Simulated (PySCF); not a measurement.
# C5H8 (SMILES C#CCCC) at 3 levels

Wanted: a comparison of 3 runs (CAM-B3LYP/cc-pVDZ, M06-2X/cc-pVDZ, wB97X/cc-pVDZ) of C5H8. 

Program for the calculation: PySCF 2.14.0.

1 further run of the same task is left out (set aside as unsound or not needed).

## (1) The structure to begin with

C5H8: 13 atoms, total charge 0, spin state singlet. SMILES: `C#CCCC`. Geometry: relaxed at PBE0-D4/def2-TZVP. This is one conformer, not always the lowest.

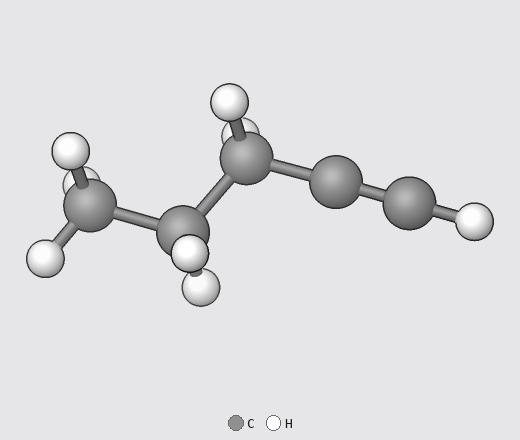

The structure, seen from a chosen angle (carbon grey, hydrogen white).

## (2) The energy at CAM-B3LYP/cc-pVDZ (run 1)

File run.py:

```python
from pyscf import gto, dft

molecule = gto.Mole()
molecule.atom = [
    ('C', (-1.818650, 2.129080, 1.128970)),
    ('C', (-0.979270, 1.284720, 0.974010)),
    ('C', (0.026640, 0.260190, 0.755460)),
    ('C', (0.031260, -0.282980, -0.673740)),
    ('C', (1.090680, -1.351050, -0.872650)),
    ('H', (-2.560710, 2.877980, 1.272330)),
    ('H', (-0.140860, -0.562450, 1.460200)),
    ('H', (1.014260, 0.670720, 0.995280)),
    ('H', (0.194360, 0.547320, -1.366660)),
    ('H', (-0.960120, -0.684320, -0.902290)),
    ('H', (1.083110, -1.730000, -1.896620)),
    ('H', (2.091530, -0.958890, -0.671170)),
    ('H', (0.927790, -2.200340, -0.203140)),
]
molecule.basis = 'cc-pvdz'
molecule.verbose = 3
molecule.max_memory = 1860
molecule.charge = 0
molecule.build()

mf = dft.RKS(molecule)
mf.xc = 'cam-b3lyp'
mf.grids.level = 5
mf.conv_tol = 1e-10
mf.kernel()
if not mf.converged:
    mf = mf.newton().run(mf.mo_coeff, mf.mo_occ)

e_tot = mf.e_tot
print(f'total energy: {e_tot:.8f} hartree')
```

Launch:

```bash
$ OMP_NUM_THREADS=1 python run.py
```

What it wrote:

```text
converged SCF energy = -195.160507297449
total energy: -195.16050730 hartree
```

It took 67 s on 1 thread of Intel Xeon at 2.70GHz, shared host; peak memory 0.59 GiB.

## (3) A single-point energy at M06-2X/cc-pVDZ (run 2)

File input.py:

```python
# C#CCCC
from pyscf import gto, dft

molecule = gto.M(
    atom=[
    ('C', (-1.818650, 2.129080, 1.128970)),
    ('C', (-0.979270, 1.284720, 0.974010)),
    ('C', (0.026640, 0.260190, 0.755460)),
    ('C', (0.031260, -0.282980, -0.673740)),
    ('C', (1.090680, -1.351050, -0.872650)),
    ('H', (-2.560710, 2.877980, 1.272330)),
    ('H', (-0.140860, -0.562450, 1.460200)),
    ('H', (1.014260, 0.670720, 0.995280)),
    ('H', (0.194360, 0.547320, -1.366660)),
    ('H', (-0.960120, -0.684320, -0.902290)),
    ('H', (1.083110, -1.730000, -1.896620)),
    ('H', (2.091530, -0.958890, -0.671170)),
    ('H', (0.927790, -2.200340, -0.203140)),
],
    basis='cc-pvdz',
    verbose=3,
    max_memory=1860,
    charge=0,
)

mf = dft.RKS(molecule)
mf.xc = 'm06-2x'
mf.conv_tol = 1e-10
mf.grids.level = 5
mf.kernel()
if not mf.converged:
    mf = mf.newton().run(mf.mo_coeff, mf.mo_occ)

energy = mf.e_tot
print('Final energy', energy)
```

Launch:

```bash
$ OMP_NUM_THREADS=1 python input.py
```

What it wrote:

```text
converged SCF energy = -195.192213165791
Final energy -195.19221316579066
```

Wall time 79 s (1 thread of Intel Xeon at 2.70GHz, shared host); peak memory 0.64 GiB.

## (4) The energy at wB97X/cc-pVDZ (run 3)

File start.xyz:

```xyz
13

C     -1.818650     2.129080     1.128970
C     -0.979270     1.284720     0.974010
C      0.026640     0.260190     0.755460
C      0.031260    -0.282980    -0.673740
C      1.090680    -1.351050    -0.872650
H     -2.560710     2.877980     1.272330
H     -0.140860    -0.562450     1.460200
H      1.014260     0.670720     0.995280
H      0.194360     0.547320    -1.366660
H     -0.960120    -0.684320    -0.902290
H      1.083110    -1.730000    -1.896620
H      2.091530    -0.958890    -0.671170
H      0.927790    -2.200340    -0.203140
```

File calc.py:

```python
from pyscf import gto, dft

mol = gto.Mole()
mol.atom = 'start.xyz'
mol.charge = 0
mol.verbose = 4
mol.spin = 0
mol.max_memory = 1860
mol.basis = 'cc-pvdz'
mol.build()

ks = dft.RKS(mol, xc='wb97x')
ks.grids.level = 5
ks.conv_tol = 1e-10
ks.kernel()
if not ks.converged:
    ks = ks.newton().run(ks.mo_coeff, ks.mo_occ)

energy = ks.e_tot
print('E(%s) = %.9f' % ('WB97X', energy))
```

Launch:

```bash
$ OMP_NUM_THREADS=1 python calc.py
```

What it wrote:

```text
PySCF version 2.14.0

[... 82 lines left out ...]
converged SCF energy = -195.232780052642
E(WB97X) = -195.232780053
```

Run time: 71 s. Hardware: 1 thread of Intel Xeon at 2.70GHz, shared host; peak memory 0.59 GiB.

## (5) Overview of the runs

| run | level | energy (Eh) | dipole moment (D) | HOMO energy (eV) | LUMO energy (eV) | wall time |
| --- | --- | --- | --- | --- | --- | --- |
| 1 | CAM-B3LYP/cc-pVDZ | -195.160507 | 0.80 | -8.84 | 2.57 | 67 s |
| 2 | M06-2X/cc-pVDZ | -195.192213 | 0.80 | -8.75 | 2.39 | 79 s |
| 3 | wB97X/cc-pVDZ | -195.232780 | 0.80 | -9.94 | 3.69 | 71 s |

## (6) Summary of results

| quantity | value |
| --- | --- |
| run 3: total energy | -195.23278 Eh |
| run 3: dipole moment | 0.80 D |
| run 3: HOMO energy | -9.94 eV |
| run 3: LUMO energy | 3.69 eV |
| run 3: HOMO–LUMO gap | 13.63 eV |

In words: The dipole moment (its size) runs from 0.80 D (CAM-B3LYP/cc-pVDZ) to 0.80 D (wB97X/cc-pVDZ). The HOMO–LUMO gap runs from 11.14 eV (M06-2X/cc-pVDZ) to 13.63 eV (wB97X/cc-pVDZ). Totals of different functionals can't be ranked against each other. All runs together took 3.6 min, the longest 79 s.
